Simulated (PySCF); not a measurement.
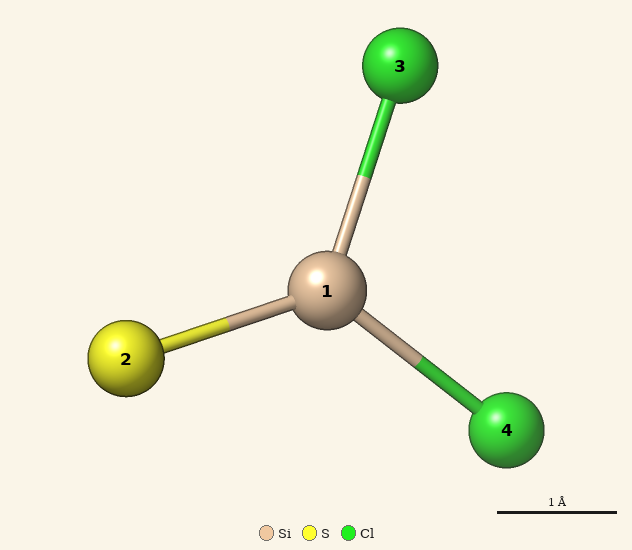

Orthographic view with a scale bar. Computed geometry: PBE0/def2-TZVP optimisation.

Reconstruct the coordinates (Å) as seen: x to the right, y up, z towards the viewer, origin at the mean of the atomic positions.

```xyz
4
SiSCl2
Si  -0.11  -0.04   0.04
S   -1.81  -0.61   0.73
Cl   0.51   1.87  -0.21
Cl   1.41  -1.22  -0.56
```

The run behind this (4 atoms in its input) took 2.8 min of wall time on 2 threads (processor not recorded).
